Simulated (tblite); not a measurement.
**C6H14OSi2: geometry relaxation**

C6H14OSi2, computed with GFN2-xTB geometry optimisation, gas phase (tblite 0.8.0).

It belongs to a series of runs on one base structure; here: H on C replaced by CH2SiH3.

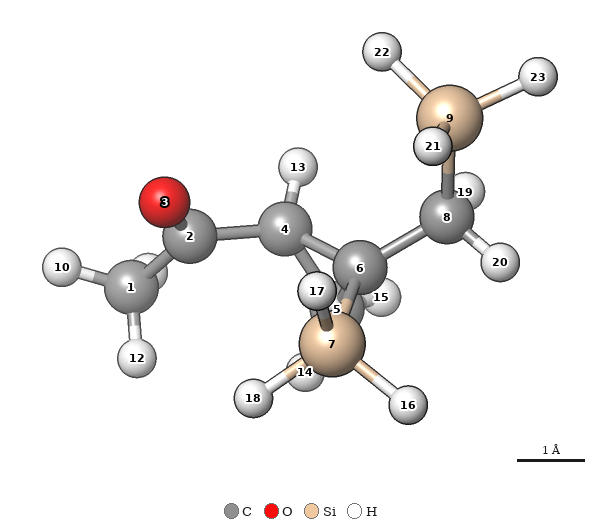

*The input geometry (ball-and-stick view, seen at a tilt; atoms are numbered from 1 in the order of the input).*

Bond lengths as drawn: C–C 1.49 to 1.53 Å, C–H 1.07 to 1.10 Å, C–O 1.22 Å, C–Si 1.88 to 1.95 Å and H–Si 1.47 to 1.49 Å.

### The input
```
{"job": {"kind": "relax", "xc": "GFN2-xTB", "basis": "xTB"}, "charge": 0, "multiplicity": 1}
C     -3.043500     0.164500     0.936900
C     -1.893400     0.648000     0.108100
O     -1.729500     1.806400    -0.220600
C     -0.897100    -0.380000    -0.307100
C     -0.369700    -1.426400     0.670900
C      0.563200    -0.350200     0.131000
Si     1.128900     0.929600     1.483300
C      1.656200    -0.756100    -0.851200
Si     2.134200     0.462800    -2.201600
H     -3.879500     0.880500     0.853000
H     -3.401800    -0.804700     0.570600
H     -2.759000     0.084900     1.987900
H     -1.091200    -0.727800    -1.303700
H     -0.695700    -1.399100     1.694400
H     -0.259600    -2.431500     0.295800
H      2.311900     0.368100     2.193100
H      1.491900     2.222600     0.865400
H      0.031400     1.083500     2.477300
H      1.327600    -1.668800    -1.370700
H      2.561600    -1.043900    -0.300200
H      2.705000     1.702600    -1.602500
H      0.942700     0.805500    -3.029900
H      3.160600    -0.143600    -3.070100
```

The first line tells a small driver script what to run in tblite; the rest is the geometry in Å.

Run on 1 CPU thread, shared host.

Command:
```bash
OMP_NUM_THREADS=1 python <driver script> task.json out
```

### Output
```
step      E/eV     max force
  0    -747.46691    1.597
  1    -747.54652    0.933
  2    -747.56959    0.658
  3    -747.58409    0.330
  4    -747.59416    0.198
  5    -747.60042    0.170
  6    -747.60398    0.121
  7    -747.60733    0.112
  8    -747.61006    0.110
  9    -747.61297    0.154
 10    -747.61556    0.134
 11    -747.61774    0.093
 12    -747.61941    0.105
 13    -747.62065    0.078
 14    -747.62158    0.078
 15    -747.62242    0.063
 16    -747.62336    0.082
 17    -747.62450    0.100
 18    -747.62574    0.092
 19    -747.62682    0.067
 20    -747.62767    0.054
 21    -747.62847    0.068
 22    -747.62941    0.077
 23    -747.63047    0.088
 24    -747.63144    0.082
 25    -747.63216    0.059
 26    -747.63273    0.051
 27    -747.63321    0.044
 28    -747.63365    0.055
 29    -747.63406    0.046
 30    -747.63446    0.047
 31    -747.63487    0.042
 32    -747.63525    0.041
 33    -747.63557    0.041
 34    -747.63586    0.037
 35    -747.63614    0.039
 36    -747.63644    0.044
 37    -747.63677    0.048
 38    -747.63711    0.036
 39    -747.63744    0.051
 40    -747.63773    0.042
 41    -747.63799    0.045
 42    -747.63825    0.041
 43    -747.63854    0.044
 44    -747.63885    0.052
 45    -747.63918    0.039
 46    -747.63950    0.044
 47    -747.63986    0.039
 48    -747.64029    0.046
 49    -747.64073    0.043
 50    -747.64107    0.034
 51    -747.64129    0.031
 52    -747.64147    0.031
 53    -747.64166    0.039
 54    -747.64190    0.040
 55    -747.64216    0.041
 56    -747.64239    0.035
 57    -747.64255    0.026
 58    -747.64264    0.021
 59    -747.64270    0.019
 60    -747.64276    0.019
 61    -747.64282    0.021
 62    -747.64289    0.017
 63    -747.64295    0.020
 64    -747.64300    0.018
 65    -747.64307    0.020
 66    -747.64316    0.025
 67    -747.64326    0.022
 68    -747.64333    0.018
 69    -747.64338    0.016
 70    -747.64343    0.017
 71    -747.64350    0.023
 72    -747.64361    0.024
 73    -747.64371    0.022
 74    -747.64379    0.020
 75    -747.64384    0.018
 76    -747.64390    0.017
 77    -747.64396    0.017
 78    -747.64403    0.017
 79    -747.64409    0.014
 80    -747.64414    0.013
 81    -747.64418    0.014
 82    -747.64423    0.017
 83    -747.64429    0.018
 84    -747.64436    0.019
 85    -747.64442    0.016
 86    -747.64446    0.014
 87    -747.64451    0.019
 88    -747.64458    0.027
 89    -747.64468    0.030
 90    -747.64482    0.030
 91    -747.64500    0.038
 92    -747.64521    0.057
 93    -747.64547    0.068
 94    -747.64583    0.070
 95    -747.64635    0.066
 96    -747.64707    0.079
 97    -747.64830    0.138
 98    -747.64134    0.584
 99    -747.65044    0.129
100    -747.65234    0.095
101    -747.65172    1.007
102    -747.65633    0.117
103    -747.65760    0.300
104    -747.65727    0.449
105    -747.65744    0.391
106    -747.65727    0.389
107    -747.65767    0.381
108    -747.65798    0.387
109    -747.65957    0.422
110    -747.66339    0.656
111    -747.66312    1.496
112    -747.67407    0.339
113    -747.68535    0.540
114    -747.69598    1.521
115    -747.71210    0.707
116    -747.74267    0.454
117    -747.76429    1.244
118    -747.79895    0.248
119    -747.80860    0.697
120    -747.81630    0.537
121    -747.82260    0.202
122    -747.82671    0.240
123    -747.83442    0.240
124    -747.84985    0.362
125    -747.86003    0.392
126    -747.87061    0.286
127    -747.87720    0.292
128    -747.88400    0.246
129    -747.89163    0.263
130    -747.89914    0.211
131    -747.90495    0.171
132    -747.90968    0.176
133    -747.91365    0.156
134    -747.91654    0.176
135    -747.92059    0.152
136    -747.92420    0.125
137    -747.92681    0.126
138    -747.92875    0.088
139    -747.93063    0.114
140    -747.93268    0.121
141    -747.93472    0.115
142    -747.93664    0.143
143    -747.93873    0.157
144    -747.94106    0.161
145    -747.94358    0.125
146    -747.94499    0.081
147    -747.94582    0.068
148    -747.94663    0.072
149    -747.94768    0.065
150    -747.94885    0.086
151    -747.94990    0.101
152    -747.95083    0.107
153    -747.95175    0.074
154    -747.95282    0.056
155    -747.95380    0.057
156    -747.95437    0.057
157    -747.95507    0.069
158    -747.95598    0.059
159    -747.95708    0.068
160    -747.95804    0.051
161    -747.95876    0.054
162    -747.95943    0.053
163    -747.96024    0.064
164    -747.96127    0.064
165    -747.96235    0.066
166    -747.96332    0.064
167    -747.96418    0.060
168    -747.96501    0.058
169    -747.96581    0.059
170    -747.96651    0.061
171    -747.96708    0.066
172    -747.96768    0.068
173    -747.96841    0.082
174    -747.96957    0.085
175    -747.97051    0.077
176    -747.97173    0.075
177    -747.97272    0.064
178    -747.97358    0.057
179    -747.97434    0.063
180    -747.97513    0.084
181    -747.97586    0.130
182    -747.97657    0.129
183    -747.97748    0.105
184    -747.97887    0.056
185    -747.97957    0.065
186    -747.98059    0.068
187    -747.98127    0.047
188    -747.98188    0.050
189    -747.98229    0.042
190    -747.98263    0.042
191    -747.98293    0.035
192    -747.98324    0.035
193    -747.98352    0.039
194    -747.98380    0.046
195    -747.98411    0.041
196    -747.98441    0.035
197    -747.98473    0.036
198    -747.98510    0.050
199    -747.98553    0.053
200    -747.98590    0.032
201    -747.98612    0.032
202    -747.98627    0.027
203    -747.98645    0.039
204    -747.98675    0.047
205    -747.98713    0.048
206    -747.98744    0.041
207    -747.98769    0.038
208    -747.98798    0.042
209    -747.98839    0.037
210    -747.98888    0.037
211    -747.98930    0.040
212    -747.98960    0.040
213    -747.98983    0.045
214    -747.99007    0.034
215    -747.99034    0.032
216    -747.99054    0.030
217    -747.99073    0.038
218    -747.99091    0.027
219    -747.99105    0.021
220    -747.99115    0.020
221    -747.99123    0.018
222    -747.99129    0.018
223    -747.99135    0.019
224    -747.99139    0.015
225    -747.99142    0.011
226    -747.99145    0.012
227    -747.99148    0.016
228    -747.99152    0.016
229    -747.99156    0.017
230    -747.99162    0.021
231    -747.99168    0.020
232    -747.99172    0.011
233    -747.99175    0.010
234    -747.99177    0.011
235    -747.99180    0.011
236    -747.99183    0.014
237    -747.99188    0.017
238    -747.99194    0.014
239    -747.99199    0.015
240    -747.99204    0.023
241    -747.99209    0.022
242    -747.99217    0.020
243    -747.99223    0.015
244    -747.99228    0.014
245    -747.99232    0.010
246    -747.99234    0.011
247    -747.99236    0.011
248    -747.99238    0.011
249    -747.99240    0.011
250    -747.99242    0.008
```

### Trajectory as extended XYZ (Å, eV, eV/Å), 5 of the 251 frames kept, from step=0 to step=250
```
23
Properties=species:S:1:pos:R:3:forces:R:3 step=0 energy=-747.46691
C    -3.0435    0.1645    0.9369   -0.8710   0.1510  -0.2430
C    -1.8934    0.6480    0.1081    0.7570   0.7850  -0.1100
O    -1.7295    1.8064   -0.2206   -0.4100  -0.3720   0.2340
C    -0.8971   -0.3800   -0.3071    0.8910  -0.8160   1.0450
C    -0.3697   -1.4264    0.6709   -0.0690   0.5390  -0.9240
C     0.5632   -0.3502    0.1310   -0.0020   0.4540   0.7410
Si    1.1289    0.9296    1.4833   -0.2100  -0.1370  -0.3860
C     1.6562   -0.7561   -0.8512   -0.4050  -0.6390   0.2230
Si    2.1342    0.4628   -2.2016   -0.0710   0.9890  -0.3780
H    -3.8795    0.8805    0.8530    0.3760  -0.2000   0.1600
H    -3.4018   -0.8047    0.5706    0.2370   0.1360   0.2150
H    -2.7590    0.0849    1.9879    0.0260  -0.0360  -0.2150
H    -1.0912   -0.7278   -1.3037    0.0200  -0.1130  -0.4350
H    -0.6957   -1.3991    1.6944   -0.0060   0.1250   0.1360
H    -0.2596   -2.4315    0.2958    0.0370  -0.1340  -0.0560
H     2.3119    0.3681    2.1931   -0.3200   0.0760  -0.2230
H     1.4919    2.2226    0.8654   -0.1300  -0.3290   0.1550
H     0.0314    1.0835    2.4773    0.2810  -0.0390  -0.2850
H     1.3276   -1.6688   -1.3707    0.0250   0.0000   0.1030
H     2.5616   -1.0439   -0.3002   -0.2100   0.0790   0.0540
H     2.7050    1.7026   -1.6025   -0.1750  -0.3840  -0.1850
H     0.9427    0.8055   -3.0299    0.3620  -0.1310   0.2600
H     3.1606   -0.1436   -3.0701   -0.1310  -0.0050   0.1130
23
Properties=species:S:1:pos:R:3:forces:R:3 step=62 energy=-747.64289
C    -2.9968    0.2236    0.8609   -0.0010  -0.0060   0.0000
C    -1.7680    0.6659    0.1067    0.0000  -0.0030   0.0060
O    -1.5537    1.8226   -0.1654   -0.0010  -0.0010  -0.0070
C    -0.8236   -0.4250   -0.2947    0.0050   0.0050   0.0040
C    -0.3628   -1.4797    0.6581   -0.0010   0.0050   0.0020
C     0.6007   -0.4099    0.1938    0.0060   0.0020  -0.0010
Si    1.0710    0.9300    1.4448    0.0110   0.0070   0.0100
C     1.6716   -0.8144   -0.7972    0.0040  -0.0050  -0.0100
Si    2.0228    0.4907   -2.1415    0.0020  -0.0040  -0.0060
H    -3.7642    0.9925    0.8168    0.0060  -0.0120   0.0010
H    -3.3737   -0.7183    0.4715   -0.0040   0.0040  -0.0120
H    -2.7193    0.0727    1.9032   -0.0060  -0.0010   0.0010
H    -0.9790   -0.7260   -1.3275   -0.0030   0.0070  -0.0020
H    -0.7213   -1.4539    1.6767   -0.0070   0.0120   0.0100
H    -0.2373   -2.4855    0.2791    0.0030   0.0010   0.0000
H     2.3183    0.4956    2.0852   -0.0100   0.0050  -0.0050
H     1.2458    2.2240    0.7991   -0.0050  -0.0080   0.0040
H     0.0218    0.9969    2.4681    0.0120  -0.0020  -0.0020
H     1.3779   -1.7480   -1.2875    0.0010  -0.0010   0.0000
H     2.5955   -1.0317   -0.2548   -0.0070  -0.0080   0.0000
H     2.6570    1.6685   -1.5538    0.0070   0.0040   0.0040
H     0.7773    0.8558   -2.8158   -0.0050  -0.0030   0.0010
H     2.9352   -0.1196   -3.1158   -0.0070   0.0030   0.0010
23
Properties=species:S:1:pos:R:3:forces:R:3 step=125 energy=-747.86003
C    -3.2334    0.2180    0.3512    0.1600  -0.0430   0.3030
C    -1.7529    0.4706    0.5046   -0.0070  -0.3830   0.0830
O    -1.3304    1.3259    1.2544    0.0070   0.2480  -0.0160
C    -0.8355   -0.5012   -0.1113   -0.0060  -0.0810   0.0040
C    -0.2052   -1.4420    0.9060    0.0170   0.0590   0.0350
C     0.6239   -0.3843    0.2536   -0.0490   0.0060  -0.0080
Si    1.1430    1.1089    1.3145   -0.0740   0.0730  -0.0340
C     1.6391   -0.8276   -0.7734    0.0090  -0.0450   0.0460
Si    2.0208    0.4769   -2.1037   -0.0380   0.1210  -0.0180
H    -3.7900    1.1005    0.6472   -0.0820   0.1080  -0.1630
H    -3.5161   -0.1368   -0.6332    0.0480   0.0810  -0.0360
H    -3.4710   -0.5611    1.0842   -0.0070  -0.0030  -0.1670
H    -1.1405   -0.9348   -1.0582    0.0370   0.0130   0.0520
H    -0.5013   -1.2931    1.9376    0.0410  -0.1120  -0.0630
H    -0.0898   -2.4846    0.6217   -0.0260   0.1740   0.0170
H     2.6075    0.8890    1.4144   -0.0190   0.0460  -0.0020
H     0.9610    2.3527    0.5617    0.0040  -0.0960   0.1050
H     0.6715    1.0752    2.6953    0.0150  -0.0380  -0.0440
H     1.3183   -1.7577   -1.2505   -0.0870  -0.0150  -0.0050
H     2.5578   -1.0671   -0.2361    0.0840  -0.0380  -0.0250
H     3.0880    1.3826   -1.6655   -0.0760  -0.0630  -0.0290
H     0.7933    1.2353   -2.3759    0.0470  -0.0250  -0.0460
H     2.4372   -0.2184   -3.3285    0.0050   0.0130   0.0120
23
Properties=species:S:1:pos:R:3:forces:R:3 step=188 energy=-747.98188
C    -3.0486    0.4527    0.0203    0.0140   0.0050   0.0280
C    -1.6749    0.3709    0.6327   -0.0090   0.0120  -0.0160
O    -1.3031    1.1477    1.4944    0.0130  -0.0120  -0.0030
C    -0.7904   -0.6664    0.1173   -0.0110   0.0050  -0.0120
C    -0.0366   -1.5398    1.1020    0.0390  -0.0030   0.0010
C     0.6937   -0.4669    0.3780   -0.0070   0.0020   0.0160
Si    1.1640    1.0473    1.4347   -0.0150  -0.0090  -0.0020
C     1.6047   -0.8469   -0.7652   -0.0090   0.0170   0.0200
Si    1.6456    0.4763   -2.1365    0.0360  -0.0210   0.0280
H    -3.6054    1.2791    0.4524   -0.0190   0.0090   0.0120
H    -2.9604    0.5943   -1.0546    0.0130   0.0110  -0.0160
H    -3.5817   -0.4798    0.1928   -0.0140  -0.0170   0.0100
H    -1.1021   -1.1482   -0.8019   -0.0040   0.0070  -0.0220
H    -0.2592   -1.4004    2.1496   -0.0170   0.0060   0.0050
H     0.0970   -2.5761    0.8203    0.0050  -0.0080  -0.0340
H     2.6415    0.9954    1.3549    0.0310   0.0070  -0.0030
H     0.7929    2.3168    0.8211   -0.0180  -0.0120  -0.0060
H     0.8496    0.8632    2.8454    0.0060  -0.0080  -0.0090
H     1.2942   -1.8100   -1.1850   -0.0020   0.0250   0.0220
H     2.6156   -0.9910   -0.3774   -0.0060  -0.0050  -0.0010
H     2.4497    1.6144   -1.6981   -0.0210   0.0140  -0.0180
H     0.2755    0.9048   -2.4413    0.0050  -0.0110  -0.0080
H     2.2333   -0.1104   -3.3457   -0.0080  -0.0150   0.0070
23
Properties=species:S:1:pos:R:3:forces:R:3 step=250 energy=-747.99242
C    -3.0434    0.5099    0.0578    0.0030  -0.0010  -0.0020
C    -1.6678    0.3865    0.6570    0.0010   0.0020  -0.0030
O    -1.2885    1.1119    1.5595    0.0010  -0.0070  -0.0020
C    -0.7886   -0.6294    0.0900   -0.0040  -0.0020   0.0030
C    -0.0590   -1.5452    1.0562    0.0000   0.0010  -0.0020
C     0.6941   -0.4580    0.3799    0.0010  -0.0020   0.0010
Si    1.1681    1.0288    1.4706   -0.0020  -0.0010  -0.0010
C     1.6276   -0.8348   -0.7450    0.0000   0.0000   0.0010
Si    1.6338    0.4154   -2.1796    0.0050  -0.0030   0.0040
H    -3.6221    1.2611    0.5886    0.0040  -0.0030   0.0010
H    -2.9515    0.7962   -0.9886    0.0000   0.0010   0.0010
H    -3.5547   -0.4497    0.1012   -0.0030  -0.0010   0.0010
H    -1.0976   -1.0677   -0.8517   -0.0030   0.0030   0.0020
H    -0.3054   -1.4412    2.1030    0.0020   0.0010  -0.0040
H     0.0730   -2.5709    0.7359   -0.0030   0.0020   0.0020
H     2.6458    1.0095    1.3562    0.0000   0.0030   0.0010
H     0.7638    2.3092    0.9020    0.0020   0.0020  -0.0020
H     0.8861    0.7899    2.8793    0.0010  -0.0010   0.0010
H     1.3598   -1.8236   -1.1324    0.0000   0.0030   0.0020
H     2.6391   -0.9258   -0.3437   -0.0010   0.0000  -0.0010
H     2.1221    1.7168   -1.7336    0.0010   0.0010   0.0020
H     0.2705    0.5516   -2.7072   -0.0080   0.0020  -0.0020
H     2.4900   -0.1135   -3.2454    0.0030  -0.0020  -0.0020
```

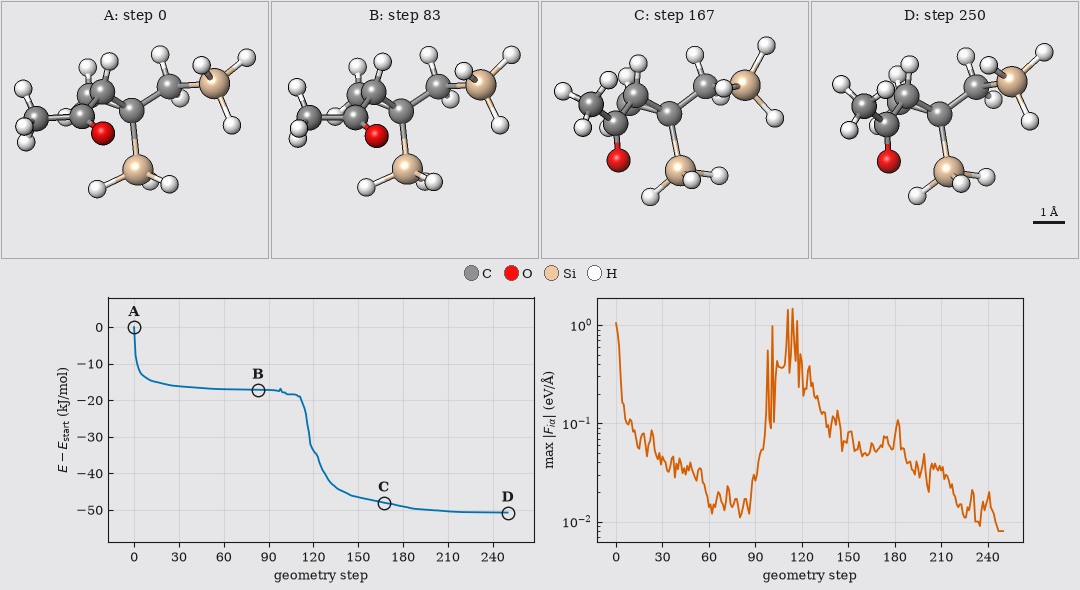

*Frames of the relaxation (ball-and-stick view, seen at a tilt) above the curves, on which the letters mark them (steps are counted from 0).*

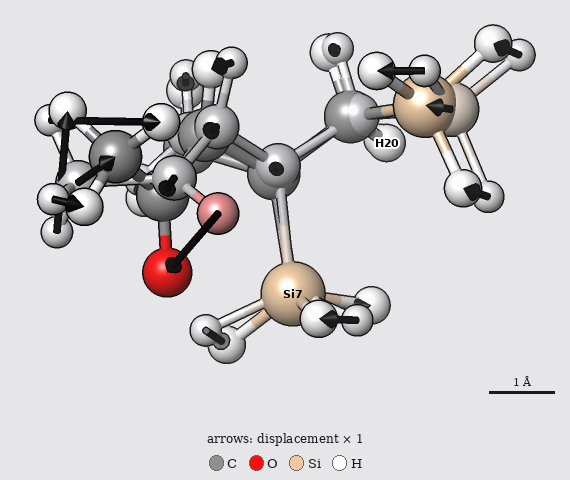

*Start (faint) and end (solid) with the displacements as black arrows, at true length (ball-and-stick view, seen at a tilt). The two geometries are laid on each other by the best rigid fit.*

The atom that moves furthest after the best rigid fit is H11 (2.33 Å). Largest moves by element: H 2.33 Å, O 1.98 Å, C 0.98 Å, Si 0.48 Å. Distances before and after: C6–Si7 1.946 → 1.904 Å, C5–C6 1.523 → 1.485 Å, Si7–H18 1.489 → 1.456 Å, C2–C4 1.491 → 1.458 Å. Among the angles that change: C2–C4–C6 123.1° → 115.8°, C6–Si7–H16 108.3° → 101.2°, H17–Si7–H18 111.7° → 117.9°. Over 250 geometry steps the energy falls by 50.7 kJ/mol. The largest force component goes from 1 to 0.008 eV/Å. (Atoms are counted from 1 in the order of the input.)

### Summary

```tsv
quantity	value
outcome	converged
total energy	−747.9924 eV
wall time	4.2 s
peak memory	0.18 GiB
```

Hardware used: one thread of Arm Neoverse N1. The machine was shared with other jobs.
